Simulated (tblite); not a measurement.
Molecular dynamics of C$_{5}$H$_{12}$Si$_{2}$ (part 2 of 2)

Continued. System: C$_{5}$H$_{12}$Si$_{2}$, SMILES C#C[C@@H]([SiH3])[C@H](C)[SiH3]. Method: GFN2-xTB Langevin dynamics, gas phase (tblite 0.8.0). It belongs to a series of runs on one base structure; here: constitutional isomer.

Geometry of the input (Å):
```
C  0.4360  2.7960  -0.9683
C  0.5183  1.6233  -0.7371
C  0.6323  0.2253  -0.3925
Si 2.2766  0.0118  0.5805
C  -0.6309  -0.2380  0.3557
C  -0.4714  -1.6568  0.8938
Si -2.1697  -0.1285  -0.7756
H  0.3522  3.8161  -1.1971
H  0.7164  -0.3449  -1.3265
H  2.0937  0.5053  1.9462
H  2.6693  -1.3996  0.5969
H  3.3118  0.7873  -0.1018
H  -0.7702  0.4337  1.2109
H  -0.2331  -2.3475  0.0865
H  0.3251  -1.7125  1.6358
H  -1.3935  -1.9931  1.3653
H  -2.3517  1.2298  -1.2779
H  -1.9763  -1.0547  -1.8965
H  -3.3445  -0.5436  -0.0053
```

## Trajectory as extended XYZ, continued
```
19
Properties=species:S:1:pos:R:3:forces:R:3 step=20 time_fs=500.0 energy=-548.58857 temperature=653.2
C     0.8990    2.1682   -0.6431    0.9020  -0.5861  -0.0367
C     1.0667    0.9595   -0.6069   -1.2125   0.1932   0.5376
C     0.7573   -0.4907   -0.3130    1.2995   1.2685   0.8412
Si    2.4209   -1.2824    0.3181   -0.9511   1.0490   0.6534
C    -0.3261   -0.5669    0.8018   -0.4005   1.5177  -3.0544
C    -0.3164   -1.7348    1.7036   -1.5554  -0.3834   0.2508
Si   -1.9412   -0.2654   -0.2137   -1.3990   0.1989   0.9729
H     1.0784    3.2457   -0.7101   -0.2894  -1.4149  -0.0139
H     0.4590   -0.9343   -1.2366   -0.2760  -0.4692  -0.5983
H     2.7873   -0.1685    1.2654    0.1965  -0.8332  -0.1973
H     2.3609   -2.6766    0.7580   -0.0343   0.1402   0.1936
H     3.1310   -1.2942   -0.8935    1.1049   0.0274  -1.0736
H    -0.1627    0.3487    1.3478    0.0354   0.2543   0.6577
H    -0.7918   -2.6550    1.2315    1.3642   0.8783   0.7224
H     0.6259   -1.7505    2.2151    0.5355  -1.0748  -0.1028
H    -0.9970   -1.4000    2.4753   -0.5723  -0.4445   0.5161
H    -1.9900    1.0141   -0.9634    0.2681  -0.4733   0.0599
H    -2.3061   -1.4295   -1.1237    0.2960   0.6451   0.6194
H    -3.0100    0.0336    0.9119    0.6885  -0.4930  -0.9479
19
Properties=species:S:1:pos:R:3:forces:R:3 step=22 time_fs=550.0 energy=-548.53491 temperature=533.1
C     1.2589    2.2319   -0.6071    0.5850   3.8810  -0.1901
C     1.0940    1.0708   -0.5874   -0.2623  -2.7903   0.2979
C     0.8376   -0.2887   -0.2180    0.9280  -1.4010  -0.1549
Si    2.6260   -1.0456    0.3631   -1.2236  -1.0368  -0.4466
C    -0.3526   -0.2154    0.8208    0.6077  -1.7137  -1.8241
C    -0.4012   -1.3638    1.8851   -0.0959   2.6069  -0.1728
Si   -1.9055   -0.2918   -0.2621    1.5551  -0.2521  -1.4730
H     1.4118    3.2849   -0.6784   -0.0728  -0.5845  -0.1179
H     0.6860   -0.8678   -1.1939   -0.5462   0.4354   1.2670
H     3.1239   -0.0498    1.2639    0.4908   0.4539   0.1499
H     2.7466   -2.3616    1.1577   -0.3434   0.8177  -0.5109
H     3.1250   -1.4457   -0.9959    0.1613   0.3874   0.6037
H    -0.2005    0.7531    1.2141   -0.1868   0.7947   1.0851
H    -0.0297   -2.2519    1.3905   -0.7828  -0.2889   0.5002
H     0.2932   -1.0273    2.6457    0.3981  -0.4856   0.3098
H    -1.4108   -1.2604    2.3831    1.0152  -1.1043  -0.8265
H    -1.9341    0.7663   -1.2909    0.0647  -0.3524   0.0969
H    -1.9958   -1.6945   -0.6929    0.0619   0.1464  -0.3135
H    -2.9269   -0.1301    0.6247   -2.3539   0.4861   1.7198
19
Properties=species:S:1:pos:R:3:forces:R:3 step=23 time_fs=575.0 energy=-548.46404 temperature=547.1
C     1.5634    2.2991   -0.6724   -0.4965  -2.1371   0.3447
C     1.1800    1.1472   -0.5173    1.8059   4.0954  -0.1343
C     0.9533   -0.1759   -0.1053   -1.3413  -1.3418  -1.6010
Si    2.5962   -0.9388    0.4674    0.1287   0.7245   0.7739
C    -0.2868   -0.1824    0.8114   -0.9352   0.0634  -0.0750
C    -0.2953   -1.1917    2.0023    1.5015   2.5092  -0.8001
Si   -1.8889   -0.2558   -0.2662   -1.6601  -1.3841   0.8898
H     1.9872    3.2549   -0.8084   -0.3790  -0.1160  -0.1635
H     0.7010   -0.6335   -1.1561    0.2514  -0.2341   1.6433
H     3.4294   -0.0503    1.3387   -0.5980  -0.3937   0.0921
H     2.3146   -2.2756    0.9344    0.1145  -0.2970   0.1942
H     3.3909   -0.8871   -0.6994    0.6482  -0.2763  -1.1172
H    -0.3602    0.8613    1.2019    0.2103  -0.5916   0.3061
H     0.1556   -2.0997    1.6879   -0.6124  -1.0194  -0.1572
H     0.4371   -0.7660    2.7096   -0.4652  -0.2316   0.2932
H    -1.2919   -1.1459    2.3812   -0.2365  -0.7382   0.4703
H    -1.6123    0.6079   -1.3407    0.0513   1.1323  -0.8801
H    -2.1683   -1.5571   -1.0499    0.2453   0.6180   0.8446
H    -3.3068    0.1060    0.5910    1.7671  -0.3819  -0.9238
19
Properties=species:S:1:pos:R:3:forces:R:3 step=25 time_fs=625.0 energy=-548.51245 temperature=667.9
C     2.0505    2.3045   -0.8398    1.1763   2.8267  -1.1997
C     1.5435    1.3711   -0.3310   -1.5620  -3.0593   0.9747
C     1.0134    0.0436    0.0982    1.8356   1.1094  -1.2564
Si    2.6050   -0.8838    0.7107    0.1090   0.3899  -0.1573
C    -0.1979    0.1789    0.9499   -3.0295   0.4682  -1.4771
C    -0.3161   -0.9330    1.9362    1.3589  -0.9857   0.3449
Si   -1.8535   -0.2150   -0.1933   -0.6187   0.3264   1.2409
H     2.4284    3.2380   -1.2156   -0.2615  -0.7569   0.3351
H     0.7802   -0.4870   -0.8400   -0.0291   0.1341   0.0567
H     2.5608   -0.8464    2.1778    0.6376   0.1334  -0.1025
H     2.6423   -2.2786    0.2969   -0.1681  -0.2270  -0.0131
H     3.7115   -0.2293   -0.0386   -0.2215  -0.1828   0.4865
H    -0.3243    1.2209    1.3743    0.3976  -1.2025  -0.0941
H    -0.3817   -1.9194    1.4420   -0.5105   0.3939  -0.0929
H     0.7103   -1.0389    2.3556   -1.3102   0.2495   1.1079
H    -1.1848   -0.7927    2.5756    0.6162  -0.1581   0.3760
H    -2.2005    0.9297   -1.0909    0.2670  -0.5786   0.2149
H    -1.8340   -1.6038   -0.8140    0.2567   0.9285   0.2091
H    -3.0463   -0.3422    0.8597    1.0563   0.1910  -0.9539
19
Properties=species:S:1:pos:R:3:forces:R:3 step=27 time_fs=675.0 energy=-547.93663 temperature=585.6
C     2.2372    2.2921   -1.0687   -0.1828  -0.2090  -0.8174
C     1.6286    1.4016   -0.5269    0.3608   0.5708  -0.5251
C     1.1407    0.2572    0.1431   -0.4739  -1.8006   1.9233
Si    2.6485   -0.7609    0.9653    1.7984   0.3947  -0.7981
C    -0.1623    0.4409    1.1146   -0.0344  -1.5192  -1.2690
C    -0.2827   -0.6962    2.1866   -1.8718  -0.0114  -1.1141
Si   -1.7519    0.2020   -0.0659    0.9488   2.8443   0.2824
H     2.6118    2.9002   -1.8687   -0.2139  -0.0863   0.9217
H     0.9341   -0.5604   -0.5811   -0.6060   0.7839  -0.2057
H     2.5207   -0.4236    2.3492    0.1355  -0.0880   0.6655
H     2.9842   -2.2504    0.7209   -0.8431   0.9599   0.1394
H     4.0454   -0.2166    0.4414   -1.3651  -0.2300   0.3891
H    -0.1756    1.3773    1.6633    0.2565   0.2524  -0.3917
H     0.0278   -1.6314    1.6769   -0.1753   0.3674   0.7839
H     0.2557   -0.4905    3.0969    0.2579  -0.1295   0.0082
H    -1.4190   -0.8067    2.4746    2.1287   0.1201  -0.3843
H    -2.2871    1.6934   -0.3843    0.6491  -1.6359   0.0605
H    -1.6670   -0.8440   -1.0376    0.8064  -0.1562  -1.1361
H    -2.8005   -0.4799    0.5476   -1.5759  -0.4275   1.4674
19
Properties=species:S:1:pos:R:3:forces:R:3 step=28 time_fs=700.0 energy=-548.10627 temperature=715.2
C     2.2617    2.1389   -1.1036    0.0808   0.3450  -0.1199
C     1.6685    1.2633   -0.5628   -1.6519  -1.9853   0.3717
C     1.0674    0.0786    0.0877    0.7495   0.5016  -0.0380
Si    2.5882   -0.5914    1.0058    0.1928  -0.1055   1.2295
C    -0.0654    0.4923    1.0371   -0.1667  -0.3683   1.1295
C    -0.1951   -0.4417    2.2989   -1.2179   3.2785   0.2621
Si   -1.6933    0.4983    0.0341    0.2404  -2.1985   0.2100
H     2.7141    2.9721   -1.5019    0.4097   0.6758  -0.3769
H     0.7787   -0.7840   -0.5967    0.0530   1.4807   0.3243
H     2.6470   -0.3172    2.4895    0.0800   0.0182  -0.8147
H     2.2942   -1.9865    0.8446    0.3074  -0.8995   0.1174
H     3.7830   -0.1516    0.3322    0.3712   0.0100  -0.0567
H     0.2340    1.4158    1.5768   -0.4095   0.1572  -1.2212
H     0.1098   -1.3620    2.0335    1.1630  -3.0480  -0.2748
H     0.3076    0.0451    3.1345    0.6302  -0.5887  -0.1390
H    -1.2082   -0.4930    2.6928   -0.3774  -0.0762  -0.4148
H    -1.9679    1.7734   -0.3565   -0.9511   2.8570  -0.3079
H    -1.3679    0.1047   -1.4874   -0.3852  -0.4747   1.4545
H    -2.7670   -0.1038    1.0551    0.8818   0.4209  -1.3353
19
Properties=species:S:1:pos:R:3:forces:R:3 step=30 time_fs=750.0 energy=-548.31373 temperature=660.0
C     2.0994    1.9458   -1.1554    0.0486   0.5937  -0.4333
C     1.6206    0.9522   -0.6792    0.6303   1.3027  -0.6572
C     1.0665   -0.0399    0.1656    0.2031  -0.0432   0.5812
Si    2.6586   -0.7819    1.1083   -0.0301  -0.5424  -1.3044
C    -0.0864    0.6563    0.9032   -0.5533  -0.4080   2.7449
C    -0.3245    0.0047    2.3539   -0.6863  -1.6476  -1.5248
Si   -1.7242    0.8580   -0.1176    0.8767  -1.3039  -1.3239
H     2.4127    2.8322   -1.6706   -0.1056  -0.7682   0.3048
H     0.5333   -0.7258   -0.4561    0.1879  -1.1818  -0.4560
H     2.7891    0.0501    2.2646    0.4048   0.4705   0.4170
H     2.3273   -2.1330    1.5431   -0.1321  -0.1812   0.0588
H     3.9932   -1.0123    0.2674   -1.3934   0.5285   0.6984
H     0.1769    1.6203    1.3305    0.5255   0.7103  -0.9430
H    -0.4575   -1.1508    2.2081   -0.2353   2.0246   0.5546
H     0.5892    0.1220    2.9246   -0.1317   0.0977   0.1393
H    -1.1813    0.5106    2.8845    0.8697  -0.8707  -0.6364
H    -1.9636    2.2298   -0.2458   -0.5332   1.5981   0.4659
H    -1.6743    0.7180   -1.7483    0.1252  -0.5419   1.6262
H    -2.6547   -0.0433    0.5759   -0.0708   0.1628  -0.3123
19
Properties=species:S:1:pos:R:3:forces:R:3 step=32 time_fs=800.0 energy=-548.60086 temperature=641.8
C     1.7065    2.0339   -1.5523    0.0866  -1.2657   1.6281
C     1.5438    1.0695   -0.8087   -0.0311   1.7717  -1.6167
C     0.9990    0.0184    0.0590   -0.6311  -0.1582  -0.8848
Si    2.4418   -0.7475    1.0145   -0.3513  -2.2058  -1.3127
C    -0.0540    0.7441    0.8787   -1.0049  -0.8374   0.1671
C    -0.5783    0.1523    2.2118    0.2933   0.3735  -0.7146
Si   -1.6115    1.1654   -0.1370   -0.5681   0.5117  -0.1674
H     2.0317    2.9622   -2.0015   -0.3064  -1.0685   0.2412
H     0.4564   -0.7361   -0.5994    0.8310   0.4776   0.6569
H     3.2923    0.1493    1.6443    1.0028   1.3821   0.8049
H     2.0979   -1.7884    2.0273   -0.0886   0.3062  -0.4177
H     3.1587   -1.3612   -0.1775   -0.1454   0.1279   0.7401
H     0.3856    1.6062    1.2590    0.9795   2.0500   0.1210
H    -0.9625   -0.8031    2.0502   -0.3783  -1.9534  -0.2633
H     0.2504    0.0669    2.9301   -0.7071   0.4768   0.0790
H    -1.4969    0.7145    2.4625    1.0419   0.2012   0.6844
H    -1.9059    2.4812    0.4080   -0.2415   0.2951   0.0150
H    -2.0659    1.2197   -1.5439    0.7423  -0.0389   0.0746
H    -2.5191    0.1657    0.3666   -0.5236  -0.4457   0.1649
19
Properties=species:S:1:pos:R:3:forces:R:3 step=33 time_fs=825.0 energy=-548.68298 temperature=612.6
C     1.5007    1.9820   -1.6964    0.1181  -1.1197   0.6674
C     1.3986    1.0603   -0.9281   -0.4890  -0.9177  -0.0294
C     0.9132    0.0439    0.0517   -0.8919   1.4556  -2.1190
Si    2.3749   -0.6880    0.9517    0.7083  -1.0357   0.3890
C    -0.1119    0.8774    0.8852    0.0232  -2.3712  -1.4555
C    -0.4547    0.1118    2.1096   -0.4220  -0.1265   1.6881
Si   -1.6732    1.3729   -0.1512    1.1913   0.7008  -0.4806
H     1.7206    2.6206   -2.4756    0.2369   0.6687  -0.3993
H     0.3132   -0.7575   -0.4726    0.7528   0.6494   0.1213
H     2.9764    0.3830    1.7228    0.2728   0.2135   0.1016
H     1.6556   -1.5751    1.8974    0.5776  -0.2906  -0.1950
H     3.4539   -1.4241    0.1456   -0.9089   0.5556   0.4370
H     0.4191    1.7162    1.1791    0.8231   1.8814   0.6605
H    -1.0427   -0.7923    2.0322    0.2705  -0.5562  -0.7810
H     0.4321   -0.1334    2.7658   -1.1688   0.7022  -0.4743
H    -1.1842    0.7728    2.5424   -0.0063   0.3870   1.4010
H    -2.1537    2.7170    0.2764    0.0515  -0.4009  -0.0317
H    -0.9648    1.6043   -1.5085   -1.1688  -0.3837   0.8296
H    -2.7089    0.3869    0.1709    0.0294  -0.0121  -0.3298
19
Properties=species:S:1:pos:R:3:forces:R:3 step=35 time_fs=875.0 energy=-548.31007 temperature=764.8
C     1.7127    1.6058   -2.1038    0.3723   0.4809  -0.7847
C     1.1546    1.0355   -1.2129    1.2906   1.7992  -2.2413
C     0.7138    0.2849   -0.1673    1.4585  -1.1092   3.0013
Si    2.2382   -0.5845    0.7271    1.3921   0.9789  -0.8832
C    -0.0914    1.0198    0.8530   -0.8922   0.9166   0.5169
C    -0.5369    0.0156    1.9830   -0.2452   2.2526   0.6423
Si   -1.7065    1.6440    0.0245    1.8289   0.4109  -1.1680
H     2.1609    2.1038   -2.9255   -0.2640  -0.1141   0.3257
H     0.1697   -0.4980   -0.5687   -1.4856  -1.8055  -0.7008
H     2.4828   -0.0782    2.0873    0.0090   0.0104  -0.1675
H     1.8069   -1.9718    0.8268    0.2665  -0.2700  -0.0786
H     3.6059   -0.1647   -0.0838   -1.5658  -0.7042   0.8177
H     0.4924    2.0227    1.1520   -0.9873  -2.3489   0.1253
H    -1.3340   -0.6890    1.7227    0.2677   0.4505  -0.3152
H     0.2887   -0.5340    2.3567    0.7419  -0.6115   0.1971
H    -0.8806    0.6222    2.8642   -0.0255  -0.4842  -0.7709
H    -2.1146    2.4636    1.0310   -1.4371   1.6465   2.3696
H    -1.4163    2.7190   -0.9476   -0.0155  -0.6081  -0.3718
H    -2.6100    0.5936   -0.2091   -0.7093  -0.8908  -0.5138
19
Properties=species:S:1:pos:R:3:forces:R:3 step=37 time_fs=925.0 energy=-548.26861 temperature=567.5
C     2.0812    1.8192   -2.0838    1.4771   0.9681  -1.3545
C     1.3779    1.1231   -1.4395   -2.4787  -2.2523   3.8033
C     0.8047    0.2662   -0.2928    0.8199   0.5166  -1.0426
Si    2.4345   -0.5449    0.4748   -0.7165  -0.3417  -0.2143
C    -0.1372    0.8077    0.8069    0.9103   3.4940  -0.9309
C    -0.5678   -0.2441    1.7537    0.3152  -1.0264   2.8148
Si   -1.6755    1.8935    0.1448   -0.6426  -2.8335   1.4572
H     2.7968    2.2078   -2.7508   -0.3172   0.2640  -0.0849
H     0.1709   -0.5017   -0.7069    0.1731  -0.5460  -0.7977
H     2.6201   -0.0008    1.8734    0.0738  -0.3309  -0.7959
H     2.0987   -2.0151    0.3952    0.2994   0.5299   0.3353
H     3.5393   -0.3515   -0.4887   -0.1262   0.0769   0.4417
H     0.4959    1.5839    1.3416   -0.5651  -0.5744  -0.0726
H    -1.4744   -0.7489    1.4297    0.3748  -0.4256  -0.1866
H     0.2947   -0.9374    2.0255   -1.0984   0.3065  -0.8931
H    -0.8205    0.0983    2.8244    0.1157   0.3037  -1.5781
H    -2.5451    1.8911    1.4351    0.4790  -0.1413  -0.9430
H    -1.7912    3.2028   -0.2520    0.6091   2.5017  -0.4401
H    -2.3785    1.3610   -1.0653    0.2973  -0.4893   0.4820
19
Properties=species:S:1:pos:R:3:forces:R:3 step=38 time_fs=950.0 energy=-548.59281 temperature=795.9
C     2.1456    1.9682   -1.9361   -1.8180  -0.5237   0.8646
C     1.4441    1.2531   -1.2322    1.1771   0.4022  -0.9968
C     0.9358    0.2193   -0.3285   -1.2638   0.3506  -1.6023
Si    2.4466   -0.6612    0.4505    1.7805   0.6632   0.2313
C    -0.0836    0.8746    0.6545    1.8186  -0.3209   0.0587
C    -0.5742   -0.3008    1.4581    0.0983  -0.2766   0.7035
Si   -1.6006    1.8655    0.0878    1.7791   0.7724  -0.9714
H     2.2881    2.7966   -2.5912    0.3193  -0.4786   0.3068
H     0.2724   -0.5083   -0.9092    1.0950   0.5620   0.1810
H     2.8975    0.0987    1.7042   -0.4487  -0.4478  -0.7128
H     2.1641   -2.0495    0.7953   -0.0495  -0.1000  -0.0608
H     3.7881   -0.6148   -0.4202   -1.4863  -0.0754   0.6247
H     0.5759    1.6086    1.1401   -0.3234  -0.3270   0.9236
H    -1.4075   -0.7162    0.8993    0.2590  -0.6757   0.0894
H     0.1753   -1.0244    1.8067    0.0685  -0.1539  -1.0689
H    -0.9364   -0.0438    2.4118   -1.0799   1.0286   1.1950
H    -2.6404    1.7647    1.0221   -1.0709  -0.0217   1.0199
H    -0.9853    3.2610    0.1662   -0.7152  -0.6611  -0.4371
H    -2.0386    1.1401   -1.0994   -0.1396   0.2833  -0.3486
19
Properties=species:S:1:pos:R:3:forces:R:3 step=40 time_fs=1000.0 energy=-548.93469 temperature=744.3
C     1.9591    2.4237   -1.5325    0.6037   2.4811  -1.7857
C     1.5717    1.5016   -0.9215   -1.9630  -3.8987   2.6191
C     1.0190    0.2870   -0.2100    0.2550   0.2291  -1.9138
Si    2.5572   -0.7769    0.2966   -0.2331   0.2682  -0.2849
C    -0.1439    0.6509    0.7437    0.3713  -0.7260  -0.5097
C    -0.9587   -0.6228    1.2077    0.8124   0.9473   0.7045
Si   -1.2556    1.8547   -0.2303   -1.0695   0.0252   1.3601
H     2.0412    3.2498   -2.1734    0.4431   0.1189   0.0874
H     0.5079   -0.2691   -1.0641    0.6221   0.3055   0.6596
H     3.2941    0.0102    1.2897    0.0817  -0.0624  -0.0604
H     2.0713   -2.0126    0.9169    0.0893  -0.0518  -0.0842
H     3.3722   -1.0366   -0.9517   -0.4410   0.1157   0.6996
H     0.3383    1.1539    1.5926   -0.5111  -0.1716   0.1381
H    -1.1036   -1.3690    0.4386   -0.3644   0.4125  -0.6470
H    -0.2769   -1.1965    1.8945   -1.1079   0.7953   0.1677
H    -1.9736   -0.2580    1.6110    1.7935  -0.9654  -0.2204
H    -2.4658    1.9040    0.6445    0.0147  -0.1800  -0.3079
H    -0.9203    3.2411   -0.1700    0.5883   0.6717  -0.1403
H    -1.6258    1.4929   -1.5662    0.0147  -0.3145  -0.4818
```

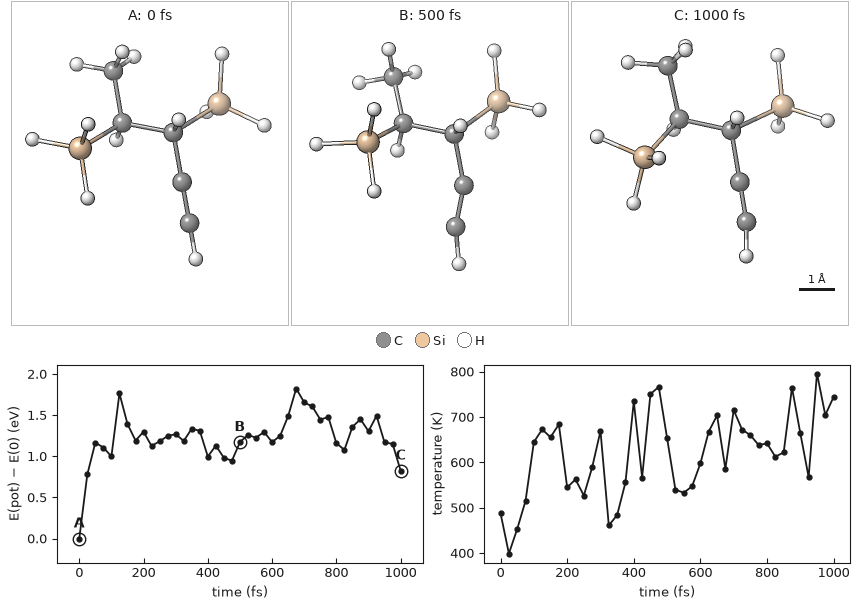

**Figure 1.** Frames of the molecular dynamics (ball-and-stick, seen at a tilt) above the curves, on which the letters mark them. The trajectory kept here has 41 frames over 1000 fs. The temperature starts at 488 K, ranges from 399 to 796 K and averages 649 K over the second half. The potential energy ends 0.826 eV above its first value. After an unweighted best fit of the last frame on the first, the root-mean-square displacement is 1.10 Å, and H18 has moved furthest (2.91 Å).

Cost: the tblite run behind this (19 atoms in its input) needed 16 s of wall time on one thread of Arm Neoverse V1, with a peak memory of 0.18 GiB. The host was shared with other jobs, which can slow a run.
